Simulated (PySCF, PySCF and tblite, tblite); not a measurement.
# C5H7FN2: telling isomers apart by computed NMR

Aim: see whether computed shieldings tell isomers of C5H7FN2 apart.

Programs: PySCF 2.14.0 with density-fitted response routines of our own, and tblite 0.8.0. All values are computed, except where a source is named. Atoms count from 0 throughout.

## Step 1: The molecule as given

15 atoms, charge 0, multiplicity 1; geometry from: MMFF94s geometry. This is the first candidate.

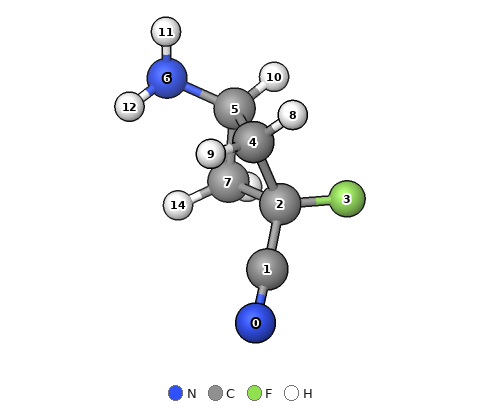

The starting geometry (nitrogen blue, carbon grey, fluorine green, hydrogen white), atoms numbered.

## Step 2: GFN2-xTB relaxation, isomer A, conformer 1

The job: settings as JSON, then the geometry in Å.

```
{"job": {"xc": "GFN2-xTB", "basis": "xTB", "kind": "relax"}, "charge": 0, "multiplicity": 1}
N      3.343800     0.224200     0.760400
C      2.342100    -0.059300     0.214700
C      1.106100    -0.409800    -0.422100
F      1.344100    -1.132600    -1.549000
C      0.122000     0.788900    -0.635300
C     -1.020800    -0.189500    -0.305100
N     -1.965500     0.447700     0.596600
C      0.014500    -0.995700     0.519200
H      0.104000     1.185600    -1.660600
H      0.262000     1.625400     0.058700
H     -1.453900    -0.722200    -1.156200
H     -2.630000     1.068800     0.141200
H     -1.578100     0.974100     1.389400
H     -0.107600    -2.087300     0.453400
H      0.113000    -0.710400     1.572700
```

The run is started by

```console
OMP_NUM_THREADS=1 python ens_run.py task.json out
```

The driver reads the study from task.json and runs its stages one after another.

Output:

```text
step      E/eV     max force
  0    -673.88004    4.050
  1    -673.68019   14.059
  2    -674.19900    1.660
  3    -674.27189    0.910
  4    -674.32003    0.423
  5    -674.33804    0.370
  6    -674.34310    0.230
  7    -674.35238    0.305
  8    -674.36066    0.498
  9    -674.36894    0.414
 10    -674.37361    0.140
 11    -674.37635    0.157
 12    -674.37860    0.222
 13    -674.38132    0.234
 14    -674.38397    0.136
 15    -674.38592    0.110
 16    -674.38699    0.101
 17    -674.38765    0.076
 18    -674.38825    0.068
 19    -674.38892    0.078
 20    -674.38965    0.081
 21    -674.39033    0.078
 22    -674.39084    0.055
 23    -674.39117    0.042
 24    -674.39149    0.050
 25    -674.39197    0.061
 26    -674.39277    0.103
 27    -674.39398    0.130
 28    -674.39549    0.113
 29    -674.39717    0.110
 30    -674.39899    0.105
 31    -674.40073    0.110
 32    -674.40215    0.106
 33    -674.40326    0.071
 34    -674.40409    0.078
 35    -674.40483    0.066
 36    -674.40563    0.070
 37    -674.40651    0.090
 38    -674.40740    0.082
 39    -674.40827    0.093
 40    -674.40914    0.105
 41    -674.41012    0.100
 42    -674.41130    0.146
 43    -674.41261    0.186
 44    -674.41400    0.196
 45    -674.41526    0.125
 46    -674.41580    0.198
 47    -674.41620    0.105
 48    -674.41660    0.049
 49    -674.41695    0.048
 50    -674.41738    0.065
 51    -674.41785    0.059
 52    -674.41833    0.070
 53    -674.41880    0.071
 54    -674.41933    0.134
 55    -674.42029    0.102
 56    -674.42100    0.307
 57    -674.42215    0.219
 58    -674.42306    0.103
 59    -674.42366    0.189
 60    -674.42470    0.153
 61    -674.42615    0.104
 62    -674.42746    0.085
 63    -674.42712    0.196
 64    -674.42917    0.127
 65    -674.42972    0.091
 66    -674.43058    0.125
 67    -674.43106    0.095
 68    -674.43156    0.033
 69    -674.43156    0.033
 70    -674.43161    0.073
 71    -674.43164    0.060
 72    -674.43171    0.021
 73    -674.43180    0.027
 74    -674.43187    0.041
 75    -674.43193    0.036
 76    -674.43199    0.025
 77    -674.43204    0.024
 78    -674.43208    0.023
 79    -674.43211    0.016
 80    -674.43214    0.011
 81    -674.43216    0.014
 82    -674.43218    0.015
 83    -674.43219    0.012
 84    -674.43220    0.009
 85    -674.43221    0.007
 86    -674.43222    0.005
 87    -674.43222    0.004
 88    -674.43222    0.005
 89    -674.43222    0.005
 90    -674.43223    0.004
```

The energy fell by 0.552 eV, and the atoms moved 0.65 Å (root mean square).

GFN2-xTB relaxation, isomer A, conformer 2:

The job: settings as JSON, then the geometry in Å.

```
{"job": {"xc": "GFN2-xTB", "basis": "xTB", "kind": "relax"}, "charge": 0, "multiplicity": 1}
N      3.222500     0.826100    -1.120600
C      2.319300     0.512200    -0.455000
C      1.213900     0.104600     0.388400
F      1.636200    -0.128300     1.641100
C      0.304300    -1.012300    -0.207200
C     -0.898300    -0.250200     0.382200
N     -1.954400    -0.178500    -0.610500
C     -0.036900     1.037800     0.303100
H      0.475800    -2.012900     0.201400
H      0.329900    -1.080400    -1.305700
H     -1.193100    -0.555300     1.391300
H     -2.699300     0.479600    -0.374900
H     -2.435700    -1.069500    -0.756900
H     -0.161900     1.723500     1.135700
H     -0.126700     1.611700    -0.634200
```

Output:

```text
step      E/eV     max force
  0    -674.04802    2.662
  1    -674.01480    8.766
  2    -674.23164    1.626
  3    -674.27764    0.597
  4    -674.30091    0.325
  5    -674.31638    0.357
  6    -674.31913    0.154
  7    -674.32255    0.193
  8    -674.32594    0.328
  9    -674.32885    0.260
 10    -674.33051    0.119
 11    -674.33166    0.105
 12    -674.33271    0.190
 13    -674.33376    0.173
 14    -674.33474    0.084
 15    -674.33568    0.130
 16    -674.33655    0.144
 17    -674.33731    0.137
 18    -674.33799    0.080
 19    -674.33868    0.101
 20    -674.33942    0.142
 21    -674.34011    0.124
 22    -674.34069    0.087
 23    -674.34125    0.082
 24    -674.34192    0.151
 25    -674.34277    0.171
 26    -674.34385    0.129
 27    -674.34516    0.098
 28    -674.34675    0.170
 29    -674.34863    0.248
 30    -674.35073    0.235
 31    -674.35283    0.123
 32    -674.35475    0.133
 33    -674.35635    0.207
 34    -674.35750    0.189
 35    -674.35833    0.106
 36    -674.35901    0.073
 37    -674.35966    0.110
 38    -674.36036    0.111
 39    -674.36107    0.071
 40    -674.36182    0.107
 41    -674.36264    0.222
 42    -674.36361    0.257
 43    -674.36457    0.265
 44    -674.36546    0.052
 45    -674.36572    0.105
 46    -674.36588    0.029
 47    -674.36588    0.029
 48    -674.36594    0.024
 49    -674.36608    0.018
 50    -674.36610    0.020
 51    -674.36610    0.074
 52    -674.36614    0.009
 53    -674.36614    0.009
 54    -674.36615    0.005
 55    -674.36616    0.006
 56    -674.36616    0.008
 57    -674.36617    0.009
 58    -674.36618    0.006
 59    -674.36618    0.005
 60    -674.36618    0.006
 61    -674.36619    0.005
 62    -674.36619    0.004
```

Relaxing gained 0.318 eV and moved the atoms by 0.33 Å on average (rms).

## Step 3: Shieldings, isomer A, conformer 1: KT2/pcSseg-1 in dichloromethane

The job: settings as JSON, then the geometry in Å.

```
{"job": {"xc": "KT2", "basis": "pcSseg-1", "solvent": "dichloromethane", "kind": "nmr", "pop": true}, "charge": 0, "multiplicity": 1}
N      2.591219     0.759136     1.420513
C      1.964880     0.244166     0.615214
C      1.102036    -0.365377    -0.372007
F      1.858136    -1.042905    -1.305989
C      0.077738     0.613396    -0.980784
C     -1.052286    -0.099948    -0.181332
N     -1.613410     0.592232     0.945846
C     -0.048103    -1.196077     0.231868
H      0.007316     0.490935    -2.058878
H      0.239861     1.663483    -0.740328
H     -1.878083    -0.453652    -0.801812
H     -2.206156     1.358739     0.650122
H     -0.886598     0.961372     1.549957
H     -0.175926    -2.137255    -0.296200
H      0.014961    -1.380257     1.301898
```

Output:

```text
coarse grid: 12984 points
cycle   1  E = -410.3546384048  dE =  1.039e+00  |g| = 8.193e-01  |ddm| = 3.608e+00
cycle   2  E = -409.9723243743  dE =  3.823e-01  |g| = 1.619e+00  |ddm| = 2.074e+00
cycle   3  E = -410.4524421561  dE = -4.801e-01  |g| = 3.664e-01  |ddm| = 1.494e+00
cycle   4  E = -410.4826110909  dE = -3.017e-02  |g| = 9.141e-02  |ddm| = 3.077e-01
cycle   5  E = -410.4841648937  dE = -1.554e-03  |g| = 3.599e-02  |ddm| = 9.599e-02
cycle   6  E = -410.4844077117  dE = -2.428e-04  |g| = 9.430e-03  |ddm| = 3.389e-02
cycle   7  E = -410.4844273879  dE = -1.968e-05  |g| = 2.003e-03  |ddm| = 1.004e-02
cycle   8  E = -410.4844282558  dE = -8.679e-07  |g| = 3.657e-04  |ddm| = 2.209e-03
final grid: 127232 points
cycle   9  E = -410.5101650319  dE = -2.892e-04  |g| = 2.802e-02  |ddm| = 7.798e-02
cycle  10  E = -410.5098487579  dE =  3.163e-04  |g| = 5.195e-02  |ddm| = 5.998e-02
cycle  11  E = -410.5102954755  dE = -4.467e-04  |g| = 2.745e-03  |ddm| = 4.076e-02
cycle  12  E = -410.5102969146  dE = -1.439e-06  |g| = 6.813e-04  |ddm| = 2.874e-03
cycle  13  E = -410.5102970036  dE = -8.906e-08  |g| = 2.629e-04  |ddm| = 7.773e-04
cycle  14  E = -410.5102970185  dE = -1.483e-08  |g| = 5.777e-05  |ddm| = 2.746e-04
cycle  15  E = -410.5102970189  dE = -4.428e-10  |g| = 3.711e-05  |ddm| = 6.945e-05
cycle  16  E = -410.5102970192  dE = -2.937e-10  |g| = 8.445e-06  |ddm| = 2.927e-05
converged SCF energy = -410.5102970192

GIAO shielding tensors (ppm)
atom      isotropic    diamagn.    paramagn.     s11        s22        s33       span
  0 N       -8.467     342.158    -350.626   -148.663   -122.297    245.558    394.220
  1 C       68.324     261.541    -193.217    -45.423    -39.433    289.827    335.250
  2 C       99.977     246.960    -146.983     60.158     87.855    151.918     91.760
  3 F      336.506     470.688    -134.182    312.407    334.227    362.884     50.476
  4 C      131.095     251.356    -120.261    114.993    121.359    156.932     41.939
  5 C      139.132     248.855    -109.722    115.563    141.025    160.809     45.246
  6 N      205.648     316.161    -110.513    179.079    203.688    234.178     55.100
  7 C      136.419     250.497    -114.077    118.984    127.332    162.943     43.959
  8 H       28.161      30.068      -1.908     25.795     27.067     31.620      5.825
  9 H       29.088      31.221      -2.133     26.391     28.039     32.834      6.443
 10 H       27.899      30.335      -2.436     23.010     27.989     32.697      9.687
 11 H       29.974      30.681      -0.708     23.556     26.810     39.554     15.998
 12 H       30.393      32.901      -2.507     24.203     30.184     36.793     12.590
 13 H       28.092      29.318      -1.226     25.441     26.935     31.900      6.459
 14 H       28.901      30.463      -1.562     26.092     28.044     32.567      6.475
```

Wall time 54 s (1 thread of Intel Xeon Platinum 8259CL at 2.50GHz, shared host); peak memory 0.7 GiB.

Key values: HOMO -5.62 eV, LUMO -1.37 eV; dipole 4.34 D.

## Step 4: Single-point energy, isomer A, conformer 1: PBE0/def2-SVP in dichloromethane

Changed since step 3:

```diff
@@ -1,2 +1,2 @@
-{"job": {"xc": "KT2", "basis": "pcSseg-1", "solvent": "dichloromethane", "kind": "nmr", "pop": true}, "charge": 0, "multiplicity": 1}
+{"job": {"xc": "PBE0", "basis": "def2-SVP", "solvent": "dichloromethane", "kind": "sp"}, "charge": 0, "multiplicity": 1}
 N      2.591219     0.759136     1.420513
```

Output:

```text
coarse grid: 12984 points
cycle   1  E = -403.1477932479  dE =  1.133e+00  |g| = 6.848e-01  |ddm| = 4.373e+00
cycle   2  E = -402.9803008444  dE =  1.675e-01  |g| = 1.145e+00  |ddm| = 1.764e+00
cycle   3  E = -403.2346374835  dE = -2.543e-01  |g| = 1.953e-01  |ddm| = 1.064e+00
cycle   4  E = -403.2426514061  dE = -8.014e-03  |g| = 5.121e-02  |ddm| = 1.915e-01
cycle   5  E = -403.2431503014  dE = -4.989e-04  |g| = 1.441e-02  |ddm| = 5.147e-02
cycle   6  E = -403.2431916639  dE = -4.136e-05  |g| = 3.774e-03  |ddm| = 1.895e-02
cycle   7  E = -403.2431947281  dE = -3.064e-06  |g| = 5.435e-04  |ddm| = 4.847e-03
final grid: 127232 points
cycle   8  E = -403.2950122906  dE = -3.235e-05  |g| = 8.618e-03  |ddm| = 4.167e-02
cycle   9  E = -403.2950021697  dE =  1.012e-05  |g| = 1.132e-02  |ddm| = 2.232e-02
cycle  10  E = -403.2950293431  dE = -2.717e-05  |g| = 1.058e-03  |ddm| = 1.269e-02
cycle  11  E = -403.2950295163  dE = -1.733e-07  |g| = 3.933e-04  |ddm| = 1.289e-03
cycle  12  E = -403.2950295435  dE = -2.719e-08  |g| = 1.680e-04  |ddm| = 3.930e-04
cycle  13  E = -403.2950295493  dE = -5.836e-09  |g| = 3.481e-05  |ddm| = 1.602e-04
cycle  14  E = -403.2950295496  dE = -2.533e-10  |g| = 6.975e-06  |ddm| = 4.445e-05
converged SCF energy = -403.2950295496
```

Run time: 23 s. Hardware: 1 thread of Intel Xeon Platinum 8259CL at 2.50GHz, shared host; peak memory 0.62 GiB.

This run: HOMO -6.77 eV, LUMO -0.08 eV; dipole 4.17 D.

## Step 5: Shieldings, isomer A, conformer 2: KT2/pcSseg-1 in dichloromethane

The job: settings as JSON, then the geometry in Å.

```
{"job": {"xc": "KT2", "basis": "pcSseg-1", "solvent": "dichloromethane", "kind": "nmr", "pop": false}, "charge": 0, "multiplicity": 1}
N      2.849725     0.866967    -1.519456
C      2.142223     0.536304    -0.685476
C      1.214639     0.120628     0.341808
F      1.897232    -0.060849     1.531029
C      0.316341    -1.082640    -0.007871
C     -0.935354    -0.233540     0.299055
N     -1.819421    -0.099749    -0.834066
C     -0.037591     1.003214     0.514465
H      0.482066    -1.942872     0.635747
H      0.382112    -1.373521    -1.053665
H     -1.439191    -0.551064     1.226070
H     -2.540809     0.587728    -0.646345
H     -2.271194    -0.983307    -1.042727
H     -0.097520     1.475007     1.491936
H     -0.147672     1.745684    -0.272417
```

Output:

```text
coarse grid: 12984 points
cycle   1  E = -410.3542236391  dE =  1.034e+00  |g| = 8.188e-01  |ddm| = 3.610e+00
cycle   2  E = -409.9684125290  dE =  3.858e-01  |g| = 1.622e+00  |ddm| = 2.072e+00
cycle   3  E = -410.4533396229  dE = -4.849e-01  |g| = 3.584e-01  |ddm| = 1.506e+00
cycle   4  E = -410.4820790178  dE = -2.874e-02  |g| = 9.235e-02  |ddm| = 3.018e-01
cycle   5  E = -410.4836954130  dE = -1.616e-03  |g| = 3.499e-02  |ddm| = 9.736e-02
cycle   6  E = -410.4839252121  dE = -2.298e-04  |g| = 9.364e-03  |ddm| = 3.315e-02
cycle   7  E = -410.4839444140  dE = -1.920e-05  |g| = 2.099e-03  |ddm| = 1.005e-02
cycle   8  E = -410.4839453341  dE = -9.201e-07  |g| = 3.872e-04  |ddm| = 2.177e-03
final grid: 127232 points
cycle   9  E = -410.5097069600  dE = -3.043e-04  |g| = 2.743e-02  |ddm| = 8.068e-02
cycle  10  E = -410.5094091530  dE =  2.978e-04  |g| = 5.051e-02  |ddm| = 5.912e-02
cycle  11  E = -410.5098321421  dE = -4.230e-04  |g| = 2.812e-03  |ddm| = 4.028e-02
cycle  12  E = -410.5098336500  dE = -1.508e-06  |g| = 6.936e-04  |ddm| = 2.868e-03
cycle  13  E = -410.5098337348  dE = -8.484e-08  |g| = 3.368e-04  |ddm| = 7.994e-04
cycle  14  E = -410.5098337536  dE = -1.881e-08  |g| = 1.677e-04  |ddm| = 3.488e-04
cycle  15  E = -410.5098337595  dE = -5.872e-09  |g| = 4.184e-05  |ddm| = 1.367e-04
cycle  16  E = -410.5098337599  dE = -3.948e-10  |g| = 5.140e-06  |ddm| = 3.738e-05
converged SCF energy = -410.5098337599

GIAO shielding tensors (ppm)
atom      isotropic    diamagn.    paramagn.     s11        s22        s33       span
  0 N       -6.915     341.748    -348.663   -139.841   -128.009    247.106    386.948
  1 C       70.013     260.165    -190.152    -42.423    -38.863    291.325    333.749
  2 C      100.238     246.111    -145.873     59.797     86.726    154.192     94.395
  3 F      338.879     471.666    -132.786    321.847    324.474    370.317     48.470
  4 C      137.208     249.238    -112.029    121.364    128.841    161.420     40.056
  5 C      138.519     248.910    -110.391    125.626    132.915    157.016     31.390
  6 N      209.329     314.368    -105.039    175.378    216.553    236.055     60.677
  7 C      137.128     249.240    -112.111    121.262    128.816    161.308     40.045
  8 H       28.379      29.431      -1.052     25.727     26.957     32.454      6.726
  9 H       29.040      30.178      -1.138     26.291     28.778     32.050      5.760
 10 H       27.024      30.634      -3.610     21.474     27.853     31.745     10.271
 11 H       30.280      30.019       0.260     23.805     27.231     39.804     16.000
 12 H       30.282      30.025       0.257     23.814     27.236     39.795     15.981
 13 H       28.382      29.440      -1.058     25.733     26.964     32.448      6.715
 14 H       29.037      30.177      -1.140     26.290     28.776     32.045      5.754
```

It took 40 s on 1 thread of Intel Xeon Platinum 8259CL at 2.50GHz, shared host; peak memory 0.71 GiB.

Key values: HOMO -5.67 eV, LUMO -1.23 eV; dipole 6.21 D.

## Step 6: Single-point energy, isomer A, conformer 2: PBE0/def2-SVP in dichloromethane

Changed since step 5:

```diff
@@ -1,2 +1,2 @@
-{"job": {"xc": "KT2", "basis": "pcSseg-1", "solvent": "dichloromethane", "kind": "nmr", "pop": false}, "charge": 0, "multiplicity": 1}
+{"job": {"xc": "PBE0", "basis": "def2-SVP", "solvent": "dichloromethane", "kind": "sp"}, "charge": 0, "multiplicity": 1}
 N      2.849725     0.866967    -1.519456
```

Output:

```text
coarse grid: 12984 points
cycle   1  E = -403.1482455547  dE =  1.127e+00  |g| = 6.827e-01  |ddm| = 4.491e+00
cycle   2  E = -402.9832264594  dE =  1.650e-01  |g| = 1.138e+00  |ddm| = 1.744e+00
cycle   3  E = -403.2349124097  dE = -2.517e-01  |g| = 1.924e-01  |ddm| = 1.048e+00
cycle   4  E = -403.2426474648  dE = -7.735e-03  |g| = 5.170e-02  |ddm| = 1.906e-01
cycle   5  E = -403.2431636296  dE = -5.162e-04  |g| = 1.372e-02  |ddm| = 5.413e-02
cycle   6  E = -403.2432010658  dE = -3.744e-05  |g| = 3.690e-03  |ddm| = 1.836e-02
cycle   7  E = -403.2432039586  dE = -2.893e-06  |g| = 6.213e-04  |ddm| = 4.716e-03
final grid: 127232 points
cycle   8  E = -403.2951189760  dE = -3.183e-05  |g| = 8.926e-03  |ddm| = 4.422e-02
cycle   9  E = -403.2951076830  dE =  1.129e-05  |g| = 1.184e-02  |ddm| = 2.274e-02
cycle  10  E = -403.2951372033  dE = -2.952e-05  |g| = 9.481e-04  |ddm| = 1.301e-02
cycle  11  E = -403.2951373448  dE = -1.416e-07  |g| = 3.457e-04  |ddm| = 1.235e-03
cycle  12  E = -403.2951373639  dE = -1.910e-08  |g| = 1.663e-04  |ddm| = 3.607e-04
cycle  13  E = -403.2951373697  dE = -5.794e-09  |g| = 3.801e-05  |ddm| = 1.561e-04
cycle  14  E = -403.2951373700  dE = -3.059e-10  |g| = 6.923e-06  |ddm| = 4.847e-05
converged SCF energy = -403.2951373700
```

Run time: 21 s. Hardware: 1 thread of Intel Xeon Platinum 8259CL at 2.50GHz, shared host; peak memory 0.64 GiB.

In short: HOMO -6.83 eV, LUMO 0.08 eV; dipole 6.09 D.

## Step 7: Couplings, isomer A, conformer 1: B3LYP/pcJ-1+6-31G*

The job: settings as JSON, then the geometry in Å.

```
{"job": {"xc": "B3LYP", "basis": {"default": "6-31G*", "H": "pcJ-1", "F": "pcJ-1"}, "nuclei": ["H", "F", "P", "Si", "B"], "kind": "j"}, "charge": 0, "multiplicity": 1}
N      2.591219     0.759136     1.420513
C      1.964880     0.244166     0.615214
C      1.102036    -0.365377    -0.372007
F      1.858136    -1.042905    -1.305989
C      0.077738     0.613396    -0.980784
C     -1.052286    -0.099948    -0.181332
N     -1.613410     0.592232     0.945846
C     -0.048103    -1.196077     0.231868
H      0.007316     0.490935    -2.058878
H      0.239861     1.663483    -0.740328
H     -1.878083    -0.453652    -0.801812
H     -2.206156     1.358739     0.650122
H     -0.886598     0.961372     1.549957
H     -0.175926    -2.137255    -0.296200
H      0.014961    -1.380257     1.301898
```

Output:

```text
coarse grid: 12984 points
cycle   1  E = -403.9693135769  dE =  1.163e+00  |g| = 7.484e-01  |ddm| = 3.708e+00
cycle   2  E = -403.7035845205  dE =  2.657e-01  |g| = 1.377e+00  |ddm| = 1.702e+00
cycle   3  E = -404.0652493926  dE = -3.617e-01  |g| = 2.838e-01  |ddm| = 1.221e+00
cycle   4  E = -404.0824706976  dE = -1.722e-02  |g| = 6.981e-02  |ddm| = 2.589e-01
cycle   5  E = -404.0833809562  dE = -9.103e-04  |g| = 2.211e-02  |ddm| = 7.230e-02
cycle   6  E = -404.0834722804  dE = -9.132e-05  |g| = 5.841e-03  |ddm| = 2.032e-02
cycle   7  E = -404.0834794057  dE = -7.125e-06  |g| = 9.830e-04  |ddm| = 5.568e-03
final grid: 127232 points
cycle   8  E = -404.0395256813  dE = -6.541e-05  |g| = 8.502e-03  |ddm| = 2.662e-02
cycle   9  E = -404.0395066295  dE =  1.905e-05  |g| = 1.319e-02  |ddm| = 1.679e-02
cycle  10  E = -404.0395400652  dE = -3.344e-05  |g| = 2.174e-03  |ddm| = 1.047e-02
cycle  11  E = -404.0395409467  dE = -8.815e-07  |g| = 7.264e-04  |ddm| = 2.117e-03
cycle  12  E = -404.0395410519  dE = -1.052e-07  |g| = 2.149e-04  |ddm| = 6.309e-04
cycle  13  E = -404.0395410599  dE = -8.035e-09  |g| = 4.038e-05  |ddm| = 1.757e-04
cycle  14  E = -404.0395410603  dE = -3.357e-10  |g| = 9.617e-06  |ddm| = 4.801e-05
converged SCF energy = -404.0395410603

Indirect spin-spin couplings (Hz)
  i      j    bonds     total        FC       PSO       DSO        SD
  3 F    8 H    3     21.720    20.865     0.958     0.518    -0.621
  3 F    9 H    3      8.598     8.418     1.653    -1.305    -0.168
  3 F   10 H    4      1.928     2.319     0.745    -0.879    -0.257
  3 F   11 H    5      0.464     0.798     0.931    -1.314     0.049
  3 F   12 H    5     -0.303     0.336     0.308    -1.001     0.054
  3 F   13 H    3     20.264    19.445     0.931     0.516    -0.629
  3 F   14 H    3      8.818     8.678     1.631    -1.318    -0.173
  8 H    9 H    2    -15.675   -15.330     1.695    -2.040         -
  8 H   10 H    3      9.056     8.823    -0.172     0.405         -
  8 H   11 H    4     -0.862    -0.545     0.604    -0.921         -
  8 H   12 H    4     -1.069    -0.483     1.146    -1.732         -
  8 H   13 H    4      1.864     2.009     0.308    -0.453         -
  8 H   14 H    4     -2.063    -1.339     1.529    -2.254         -
  9 H   10 H    3      2.458     3.028     1.293    -1.863         -
  9 H   11 H    4     -0.164    -0.298    -0.431     0.564         -
  9 H   13 H    4     -2.094    -1.370     1.527    -2.250         -
  9 H   14 H    4      4.246     4.712     1.007    -1.473         -
 10 H   11 H    3      3.380     3.456     0.377    -0.453         -
 10 H   12 H    3     16.106    17.279     2.416    -3.589         -
 10 H   13 H    3     11.500    11.278    -0.183     0.405         -
 10 H   14 H    3      3.015     3.602     1.305    -1.892         -
 11 H   12 H    2     -8.397    -8.278     4.183    -4.301         -
 11 H   13 H    4      0.939     1.548     1.394    -2.003         -
 11 H   14 H    4     -0.352     0.250     1.439    -2.042         -
 12 H   13 H    4     -0.823    -0.259     1.183    -1.748         -
 12 H   14 H    4      0.202    -0.282    -0.988     1.473         -
 13 H   14 H    2    -16.226   -15.872     1.690    -2.045         -
```

Wall time 63 s (1 thread of Intel Xeon Platinum 8259CL at 2.50GHz, shared host); peak memory 1 GiB.

In short: HOMO -6.76 eV, LUMO -0.25 eV; dipole 3.48 D.

(Continued in part 2 of 4.)
